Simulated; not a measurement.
C₂H₇BSi: molecular dynamics (part 1 of 5)

System: C₂H₇BSi.
Method: UKS B3LYP/def2-SVP.

It belongs to a series of runs on one base structure; here: dynamics from the start. Figures and captions count atoms from 1; the log counts them from 0 in places.

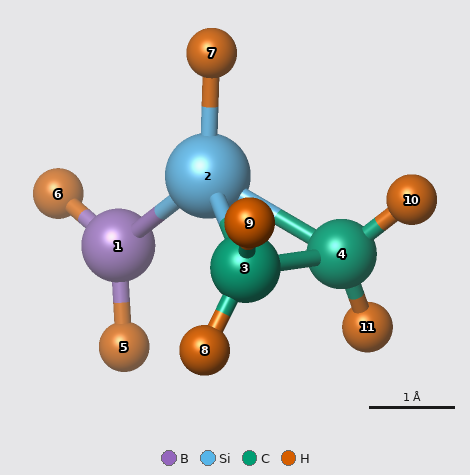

The structure as given in the input (ball-and-stick view, seen at a tilt; atoms are numbered from 1 in the order of the input). Bond lengths as drawn: B–H 1.21 Å, B–Si 1.95 Å, C–C 1.49 Å, C–H 1.09 to 1.10 Å, C–Si 1.92 Å and H–Si 1.49 Å.

### Input file
```yaml
crystal:
  periodic: [false, false, false]
  atoms:
    - { symbol: B, position_ang: [-1.299362, 1.523698, -0.618161] }
    - { symbol: Si, position_ang: [0.359973, 0.746025, 0.057818] }
    - { symbol: C, position_ang: [0.232806, -0.94072, 0.974378] }
    - { symbol: C, position_ang: [0.738454, -1.077587, -0.425361] }
    - { symbol: H, position_ang: [-2.207723, 0.770596, -0.873791] }
    - { symbol: H, position_ang: [-1.46256, 2.705036, -0.794935] }
    - { symbol: H, position_ang: [1.580831, 1.508937, 0.423253] }
    - { symbol: H, position_ang: [-0.772806, -1.308456, 1.200485] }
    - { symbol: H, position_ang: [0.947419, -1.07847, 1.793044] }
    - { symbol: H, position_ang: [1.799687, -1.309282, -0.566619] }
    - { symbol: H, position_ang: [0.083282, -1.539787, -1.170111] }
magnetization:
  spin_polarized: true
basis:
  gaussian: { orbitals: def2-SVP }
hamiltonian:
  xc: b3lyp
md:
  timestep: 0.5
  n_steps: 150
  ensemble: nvt_nose_hoover
  temperature: 2000.0
  initial_velocities: maxwell_boltzmann
  seed: 697159
```

Run as:
```bash
dft run input.yaml --threads 2 --pin off --max-ram 3072MiB --backend cpu --events-out ev --progress --plain --runs-dir out
```

### The program's output
```
Engine: dft, aarch64-unknown-linux-gnu
Functional definition: B3LYP
  parameter a0 = 0.2
  parameter ax = 0.72
  parameter ac = 0.81
  exchange = (1 - a0 - ax)*slater_x + ax*b88_x + a0*exact_x
  correlation = (1 - ac)*vwn_rpa_c + ac*lyp_c
1048 factors; integrals over basis functions are off by at most 4.6e-4 eV
mean field evaluation 1: about -10727.6730 eV, gradient 4.0e1 eV
mean field evaluation 2: about -10712.5200 eV, gradient 6.1e1 eV
mean field evaluation 4: about -10736.1456 eV, gradient 3.9e0 eV
mean field evaluation 8: about -10736.2726 eV, gradient 2.4e-2 eV
mean field evaluation 16: about -10736.2726 eV, gradient 4.6e-5 eV
mean field -10736.27264676 eV, -394.5507424616 hartree, gradient 4.6e-5 eV, S^2 0.000000; 0 other end points of the search recorded, 0 dependent functions left out
the calculation of the forces begins
reference -10736.27290351 eV, -394.5507518970 hartree; 19, 19 occupied and 76, 76 virtual orbitals, 1048 factors
md step     0: t =     0.00 fs  T =  2000.0 K  F+E_penalty+E_count = -10736.27264676 eV  E_kin = 2.326680 eV  conserved = -10733.94596678 eV  (30 SCF iters)
these checks for a lower state are left out or cut short: starts, cluster_reference, orbital_swaps, neighbouring_geometries, increment
1048 factors; integrals over basis functions are off by at most 4.4e-4 eV
mean field -10736.22353010 eV, -394.5489374575 hartree, gradient 5.7e-5 eV, S^2 0.000000; 0 other end points of the search recorded, 0 dependent functions left out
the calculation of the forces begins
reference -10736.22378700 eV, -394.5489468984 hartree; 19, 19 occupied and 76, 76 virtual orbitals, 1048 factors
md step     1: t =     0.50 fs  T =  1958.4 K  F+E_penalty+E_count = -10736.22353010 eV  E_kin = 2.278248 eV  conserved = -10733.94528258 eV  (29 SCF iters)
[... from here on the SCF iterations and repeated set-up lines of each step are left out, up to the last step ...]
md step     2: t =     1.00 fs  T =  1844.8 K  F+E_penalty+E_count = -10736.08894598 eV  E_kin = 2.146182 eV  conserved = -10733.94276759 eV  (31 SCF iters)
md step     3: t =     1.50 fs  T =  1692.2 K  F+E_penalty+E_count = -10735.90789709 eV  E_kin = 1.968557 eV  conserved = -10733.93935396 eV  (30 SCF iters)
md step     4: t =     2.00 fs  T =  1543.4 K  F+E_penalty+E_count = -10735.73218968 eV  E_kin = 1.795487 eV  conserved = -10733.93674165 eV  (31 SCF iters)
md step     5: t =     2.50 fs  T =  1431.5 K  F+E_penalty+E_count = -10735.60148929 eV  E_kin = 1.665343 eV  conserved = -10733.93622709 eV  (29 SCF iters)
md step     6: t =     3.00 fs  T =  1364.1 K  F+E_penalty+E_count = -10735.52447264 eV  E_kin = 1.586953 eV  conserved = -10733.93766303 eV  (29 SCF iters)
md step     7: t =     3.50 fs  T =  1324.5 K  F+E_penalty+E_count = -10735.48042884 eV  E_kin = 1.540901 eV  conserved = -10733.93975585 eV  (31 SCF iters)
md step     8: t =     4.00 fs  T =  1286.5 K  F+E_penalty+E_count = -10735.43756057 eV  E_kin = 1.496649 eV  conserved = -10733.94124762 eV  (31 SCF iters)
md step     9: t =     4.50 fs  T =  1229.7 K  F+E_penalty+E_count = -10735.37175475 eV  E_kin = 1.430569 eV  conserved = -10733.94165232 eV  (31 SCF iters)
md step    10: t =     5.00 fs  T =  1146.9 K  F+E_penalty+E_count = -10735.27476845 eV  E_kin = 1.334219 eV  conserved = -10733.94116516 eV  (31 SCF iters)
md step    11: t =     5.50 fs  T =  1042.5 K  F+E_penalty+E_count = -10735.15225895 eV  E_kin = 1.212811 eV  conserved = -10733.94022889 eV  (31 SCF iters)
md step    12: t =     6.00 fs  T =   927.8 K  F+E_penalty+E_count = -10735.01758496 eV  E_kin = 1.079333 eV  conserved = -10733.93920872 eV  (31 SCF iters)
md step    13: t =     6.50 fs  T =   815.9 K  F+E_penalty+E_count = -10734.88627976 eV  E_kin = 0.949137 eV  conserved = -10733.93828278 eV  (31 SCF iters)
md step    14: t =     7.00 fs  T =   719.4 K  F+E_penalty+E_count = -10734.77306890 eV  E_kin = 0.836910 eV  conserved = -10733.93748581 eV  (30 SCF iters)
md step    15: t =     7.50 fs  T =   649.5 K  F+E_penalty+E_count = -10734.69093242 eV  E_kin = 0.755620 eV  conserved = -10733.93683240 eV  (29 SCF iters)
md step    16: t =     8.00 fs  T =   615.3 K  F+E_penalty+E_count = -10734.65046780 eV  E_kin = 0.715749 eV  conserved = -10733.93644162 eV  (31 SCF iters)
md step    17: t =     8.50 fs  T =   621.6 K  F+E_penalty+E_count = -10734.65780726 eV  E_kin = 0.723187 eV  conserved = -10733.93656682 eV  (30 SCF iters)
md step    18: t =     9.00 fs  T =   666.7 K  F+E_penalty+E_count = -10734.71080511 eV  E_kin = 0.775555 eV  conserved = -10733.93745476 eV  (30 SCF iters)
md step    19: t =     9.50 fs  T =   738.4 K  F+E_penalty+E_count = -10734.79561014 eV  E_kin = 0.859015 eV  conserved = -10733.93911016 eV  (32 SCF iters)
md step    20: t =    10.00 fs  T =   815.6 K  F+E_penalty+E_count = -10734.88703893 eV  E_kin = 0.948778 eV  conserved = -10733.94114740 eV  (30 SCF iters)
md step    21: t =    10.50 fs  T =   872.8 K  F+E_penalty+E_count = -10734.95484704 eV  E_kin = 1.015328 eV  conserved = -10733.94283767 eV  (32 SCF iters)
md step    22: t =    11.00 fs  T =   890.1 K  F+E_penalty+E_count = -10734.97505945 eV  E_kin = 1.035530 eV  conserved = -10733.94332874 eV  (31 SCF iters)
md step    23: t =    11.50 fs  T =   863.9 K  F+E_penalty+E_count = -10734.94274472 eV  E_kin = 1.005002 eV  conserved = -10733.94204856 eV  (31 SCF iters)
md step    24: t =    12.00 fs  T =   812.6 K  F+E_penalty+E_count = -10734.87979362 eV  E_kin = 0.945319 eV  conserved = -10733.93929345 eV  (31 SCF iters)
md step    25: t =    12.50 fs  T =   772.0 K  F+E_penalty+E_count = -10734.82926069 eV  E_kin = 0.898062 eV  conserved = -10733.93652918 eV  (30 SCF iters)
md step    26: t =    13.00 fs  T =   776.5 K  F+E_penalty+E_count = -10734.83306930 eV  E_kin = 0.903339 eV  conserved = -10733.93558920 eV  (31 SCF iters)
md step    27: t =    13.50 fs  T =   837.9 K  F+E_penalty+E_count = -10734.90541562 eV  E_kin = 0.974763 eV  conserved = -10733.93709103 eV  (29 SCF iters)
md step    28: t =    14.00 fs  T =   937.9 K  F+E_penalty+E_count = -10735.02386491 eV  E_kin = 1.091071 eV  conserved = -10733.93990107 eV  (32 SCF iters)
md step    29: t =    14.50 fs  T =  1040.9 K  F+E_penalty+E_count = -10735.14541151 eV  E_kin = 1.210972 eV  conserved = -10733.94232233 eV  (31 SCF iters)
md step    30: t =    15.00 fs  T =  1114.7 K  F+E_penalty+E_count = -10735.23139191 eV  E_kin = 1.296731 eV  conserved = -10733.94341985 eV  (31 SCF iters)
md step    31: t =    15.50 fs  T =  1142.2 K  F+E_penalty+E_count = -10735.26233846 eV  E_kin = 1.328804 eV  conserved = -10733.94323985 eV  (31 SCF iters)
md step    32: t =    16.00 fs  T =  1123.4 K  F+E_penalty+E_count = -10735.23854803 eV  E_kin = 1.306937 eV  conserved = -10733.94229526 eV  (32 SCF iters)
md step    33: t =    16.50 fs  T =  1069.1 K  F+E_penalty+E_count = -10735.17311047 eV  E_kin = 1.243705 eV  conserved = -10733.94106611 eV  (32 SCF iters)
md step    34: t =    17.00 fs  T =   995.0 K  F+E_penalty+E_count = -10735.08470890 eV  E_kin = 1.157509 eV  conserved = -10733.93980870 eV  (32 SCF iters)
md step    35: t =    17.50 fs  T =   918.3 K  F+E_penalty+E_count = -10734.99338867 eV  E_kin = 1.068312 eV  conserved = -10733.93859292 eV  (30 SCF iters)
md step    36: t =    18.00 fs  T =   856.1 K  F+E_penalty+E_count = -10734.91895222 eV  E_kin = 0.995883 eV  conserved = -10733.93745549 eV  (32 SCF iters)
md step    37: t =    18.50 fs  T =   824.0 K  F+E_penalty+E_count = -10734.87985257 eV  E_kin = 0.958541 eV  conserved = -10733.93655032 eV  (32 SCF iters)
md step    38: t =    19.00 fs  T =   834.1 K  F+E_penalty+E_count = -10734.89043509 eV  E_kin = 0.970351 eV  conserved = -10733.93619291 eV  (31 SCF iters)
md step    39: t =    19.50 fs  T =   890.8 K  F+E_penalty+E_count = -10734.95602764 eV  E_kin = 1.036353 eV  conserved = -10733.93671874 eV  (31 SCF iters)
md step    40: t =    20.00 fs  T =   986.7 K  F+E_penalty+E_count = -10735.06803673 eV  E_kin = 1.147896 eV  conserved = -10733.93823503 eV  (32 SCF iters)
md step    41: t =    20.50 fs  T =  1101.6 K  F+E_penalty+E_count = -10735.20266340 eV  E_kin = 1.281492 eV  conserved = -10733.94046474 eV  (32 SCF iters)
md step    42: t =    21.00 fs  T =  1206.3 K  F+E_penalty+E_count = -10735.32549890 eV  E_kin = 1.403367 eV  conserved = -10733.94278216 eV  (31 SCF iters)
md step    43: t =    21.50 fs  T =  1271.6 K  F+E_penalty+E_count = -10735.40152601 eV  E_kin = 1.479325 eV  conserved = -10733.94433822 eV  (31 SCF iters)
md step    44: t =    22.00 fs  T =  1279.0 K  F+E_penalty+E_count = -10735.40844377 eV  E_kin = 1.487889 eV  conserved = -10733.94425073 eV  (31 SCF iters)
md step    45: t =    22.50 fs  T =  1231.8 K  F+E_penalty+E_count = -10735.34982645 eV  E_kin = 1.433017 eV  conserved = -10733.94206834 eV  (31 SCF iters)
md step    46: t =    23.00 fs  T =  1159.6 K  F+E_penalty+E_count = -10735.26074329 eV  E_kin = 1.349007 eV  conserved = -10733.93851107 eV  (32 SCF iters)
md step    47: t =    23.50 fs  T =  1107.3 K  F+E_penalty+E_count = -10735.19561590 eV  E_kin = 1.288220 eV  conserved = -10733.93563756 eV  (32 SCF iters)
md step    48: t =    24.00 fs  T =  1110.4 K  F+E_penalty+E_count = -10735.19752162 eV  E_kin = 1.291797 eV  conserved = -10733.93543214 eV  (31 SCF iters)
md step    49: t =    24.50 fs  T =  1171.6 K  F+E_penalty+E_count = -10735.26964757 eV  E_kin = 1.363000 eV  conserved = -10733.93789429 eV  (31 SCF iters)
md step    50: t =    25.00 fs  T =  1260.8 K  F+E_penalty+E_count = -10735.37498924 eV  E_kin = 1.466773 eV  conserved = -10733.94113447 eV  (31 SCF iters)
md step    51: t =    25.50 fs  T =  1336.4 K  F+E_penalty+E_count = -10735.46322867 eV  E_kin = 1.554684 eV  conserved = -10733.94327694 eV  (32 SCF iters)
md step    52: t =    26.00 fs  T =  1368.3 K  F+E_penalty+E_count = -10735.49881137 eV  E_kin = 1.591758 eV  conserved = -10733.94370391 eV  (31 SCF iters)
md step    53: t =    26.50 fs  T =  1347.4 K  F+E_penalty+E_count = -10735.47169209 eV  E_kin = 1.567473 eV  conserved = -10733.94282250 eV  (29 SCF iters)
md step    54: t =    27.00 fs  T =  1282.3 K  F+E_penalty+E_count = -10735.39256958 eV  E_kin = 1.491757 eV  conserved = -10733.94133449 eV  (32 SCF iters)
md step    55: t =    27.50 fs  T =  1190.8 K  F+E_penalty+E_count = -10735.28277243 eV  E_kin = 1.385347 eV  conserved = -10733.93977941 eV  (32 SCF iters)
md step    56: t =    28.00 fs  T =  1093.0 K  F+E_penalty+E_count = -10735.16586731 eV  E_kin = 1.271505 eV  conserved = -10733.93843705 eV  (31 SCF iters)
md step    57: t =    28.50 fs  T =  1006.7 K  F+E_penalty+E_count = -10735.06289575 eV  E_kin = 1.171165 eV  conserved = -10733.93741740 eV  (31 SCF iters)
md step    58: t =    29.00 fs  T =   946.1 K  F+E_penalty+E_count = -10734.99016994 eV  E_kin = 1.100597 eV  conserved = -10733.93678925 eV  (31 SCF iters)
md step    59: t =    29.50 fs  T =   919.7 K  F+E_penalty+E_count = -10734.95782956 eV  E_kin = 1.069884 eV  conserved = -10733.93665303 eV  (31 SCF iters)
md step    60: t =    30.00 fs  T =   929.4 K  F+E_penalty+E_count = -10734.96812343 eV  E_kin = 1.081223 eV  conserved = -10733.93711708 eV  (31 SCF iters)
md step    61: t =    30.50 fs  T =   969.1 K  F+E_penalty+E_count = -10735.01378006 eV  E_kin = 1.127370 eV  conserved = -10733.93820660 eV  (36 SCF iters)
md step    62: t =    31.00 fs  T =  1024.2 K  F+E_penalty+E_count = -10735.07778716 eV  E_kin = 1.191485 eV  conserved = -10733.93979035 eV  (31 SCF iters)
md step    63: t =    31.50 fs  T =  1074.0 K  F+E_penalty+E_count = -10735.13570447 eV  E_kin = 1.249453 eV  conserved = -10733.94155337 eV  (31 SCF iters)
md step    64: t =    32.00 fs  T =  1096.1 K  F+E_penalty+E_count = -10735.16090589 eV  E_kin = 1.275121 eV  conserved = -10733.94299306 eV  (31 SCF iters)
md step    65: t =    32.50 fs  T =  1073.1 K  F+E_penalty+E_count = -10735.13269691 eV  E_kin = 1.248397 eV  conserved = -10733.94344521 eV  (32 SCF iters)
md step    66: t =    33.00 fs  T =  1001.6 K  F+E_penalty+E_count = -10735.04650237 eV  E_kin = 1.165230 eV  conserved = -10733.94230081 eV  (31 SCF iters)
md step    67: t =    33.50 fs  T =   898.8 K  F+E_penalty+E_count = -10734.92239223 eV  E_kin = 1.045624 eV  conserved = -10733.93955115 eV  (29 SCF iters)
md step    68: t =    34.00 fs  T =   801.1 K  F+E_penalty+E_count = -10734.80393047 eV  E_kin = 0.931994 eV  conserved = -10733.93631894 eV  (32 SCF iters)
md step    69: t =    34.50 fs  T =   749.6 K  F+E_penalty+E_count = -10734.74060683 eV  E_kin = 0.871999 eV  conserved = -10733.93447782 eV  (32 SCF iters)
md step    70: t =    35.00 fs  T =   767.2 K  F+E_penalty+E_count = -10734.76032157 eV  E_kin = 0.892494 eV  conserved = -10733.93518158 eV  (30 SCF iters)
md step    71: t =    35.50 fs  T =   845.7 K  F+E_penalty+E_count = -10734.85265839 eV  E_kin = 0.983789 eV  conserved = -10733.93783435 eV  (31 SCF iters)
md step    72: t =    36.00 fs  T =   951.7 K  F+E_penalty+E_count = -10734.97712297 eV  E_kin = 1.107145 eV  conserved = -10733.94076945 eV  (31 SCF iters)
md step    73: t =    36.50 fs  T =  1046.6 K  F+E_penalty+E_count = -10735.08735780 eV  E_kin = 1.217558 eV  conserved = -10733.94265503 eV  (30 SCF iters)
md step    74: t =    37.00 fs  T =  1103.4 K  F+E_penalty+E_count = -10735.15161955 eV  E_kin = 1.283608 eV  conserved = -10733.94312115 eV  (31 SCF iters)
md step    75: t =    37.50 fs  T =  1112.8 K  F+E_penalty+E_count = -10735.15963198 eV  E_kin = 1.294613 eV  conserved = -10733.94248421 eV  (30 SCF iters)
md step    76: t =    38.00 fs  T =  1080.9 K  F+E_penalty+E_count = -10735.11884257 eV  E_kin = 1.257429 eV  conserved = -10733.94124163 eV  (31 SCF iters)
md step    77: t =    38.50 fs  T =  1022.5 K  F+E_penalty+E_count = -10735.04722220 eV  E_kin = 1.189571 eV  conserved = -10733.93977691 eV  (31 SCF iters)
md step    78: t =    39.00 fs  T =   956.9 K  F+E_penalty+E_count = -10734.96716337 eV  E_kin = 1.113150 eV  conserved = -10733.93833200 eV  (31 SCF iters)
md step    79: t =    39.50 fs  T =   903.1 K  F+E_penalty+E_count = -10734.90128157 eV  E_kin = 1.050596 eV  conserved = -10733.93709609 eV  (31 SCF iters)
md step    80: t =    40.00 fs  T =   877.8 K  F+E_penalty+E_count = -10734.86901118 eV  E_kin = 1.021171 eV  conserved = -10733.93628511 eV  (32 SCF iters)
md step    81: t =    40.50 fs  T =   891.7 K  F+E_penalty+E_count = -10734.88300530 eV  E_kin = 1.037380 eV  conserved = -10733.93612317 eV  (29 SCF iters)
md step    82: t =    41.00 fs  T =   946.9 K  F+E_penalty+E_count = -10734.94564088 eV  E_kin = 1.101550 eV  conserved = -10733.93675489 eV  (30 SCF iters)
md step    83: t =    41.50 fs  T =  1034.8 K  F+E_penalty+E_count = -10735.04690922 eV  E_kin = 1.203777 eV  conserved = -10733.93816452 eV  (31 SCF iters)
md step    84: t =    42.00 fs  T =  1136.7 K  F+E_penalty+E_count = -10735.16488667 eV  E_kin = 1.322406 eV  conserved = -10733.94014207 eV  (31 SCF iters)
md step    85: t =    42.50 fs  T =  1227.2 K  F+E_penalty+E_count = -10735.26933689 eV  E_kin = 1.427635 eV  conserved = -10733.94225906 eV  (31 SCF iters)
md step    86: t =    43.00 fs  T =  1279.6 K  F+E_penalty+E_count = -10735.32875087 eV  E_kin = 1.488567 eV  conserved = -10733.94384504 eV  (30 SCF iters)
md step    87: t =    43.50 fs  T =  1275.3 K  F+E_penalty+E_count = -10735.32087818 eV  E_kin = 1.483640 eV  conserved = -10733.94409388 eV  (31 SCF iters)
md step    88: t =    44.00 fs  T =  1213.8 K  F+E_penalty+E_count = -10735.24462009 eV  E_kin = 1.412101 eV  conserved = -10733.94251715 eV  (31 SCF iters)
md step    89: t =    44.50 fs  T =  1117.2 K  F+E_penalty+E_count = -10735.12630822 eV  E_kin = 1.299657 eV  conserved = -10733.93962422 eV  (31 SCF iters)
md step    90: t =    45.00 fs  T =  1022.7 K  F+E_penalty+E_count = -10735.01104748 eV  E_kin = 1.189765 eV  conserved = -10733.93701637 eV  (30 SCF iters)
md step    91: t =    45.50 fs  T =   963.5 K  F+E_penalty+E_count = -10734.93885064 eV  E_kin = 1.120924 eV  conserved = -10733.93625649 eV  (30 SCF iters)
md step    92: t =    46.00 fs  T =   949.9 K  F+E_penalty+E_count = -10734.92175780 eV  E_kin = 1.105053 eV  conserved = -10733.93756628 eV  (31 SCF iters)
md step    93: t =    46.50 fs  T =   965.9 K  F+E_penalty+E_count = -10734.94006376 eV  E_kin = 1.123627 eV  conserved = -10733.93986679 eV  (31 SCF iters)
md step    94: t =    47.00 fs  T =   981.7 K  F+E_penalty+E_count = -10734.95774133 eV  E_kin = 1.142011 eV  conserved = -10733.94180416 eV  (31 SCF iters)
md step    95: t =    47.50 fs  T =   970.6 K  F+E_penalty+E_count = -10734.94289167 eV  E_kin = 1.129098 eV  conserved = -10733.94255087 eV  (31 SCF iters)
md step    96: t =    48.00 fs  T =   920.2 K  F+E_penalty+E_count = -10734.88107910 eV  E_kin = 1.070471 eV  conserved = -10733.94199461 eV  (31 SCF iters)
md step    97: t =    48.50 fs  T =   835.0 K  F+E_penalty+E_count = -10734.77799599 eV  E_kin = 0.971334 eV  conserved = -10733.94052093 eV  (31 SCF iters)
md step    98: t =    49.00 fs  T =   732.1 K  F+E_penalty+E_count = -10734.65422519 eV  E_kin = 0.851635 eV  conserved = -10733.93868609 eV  (31 SCF iters)
md step    99: t =    49.50 fs  T =   634.3 K  F+E_penalty+E_count = -10734.53686483 eV  E_kin = 0.737940 eV  conserved = -10733.93699870 eV  (30 SCF iters)
md step   100: t =    50.00 fs  T =   563.5 K  F+E_penalty+E_count = -10734.45149958 eV  E_kin = 0.655500 eV  conserved = -10733.93583376 eV  (30 SCF iters)
```

The B3LYP/def2-SVP dynamics run behind this (11 atoms in its input) needed 12 min (wall time) on 2 threads of Arm Neoverse N1, with a peak memory of 0.25 GiB. The host was shared with other jobs. The program was a development build.
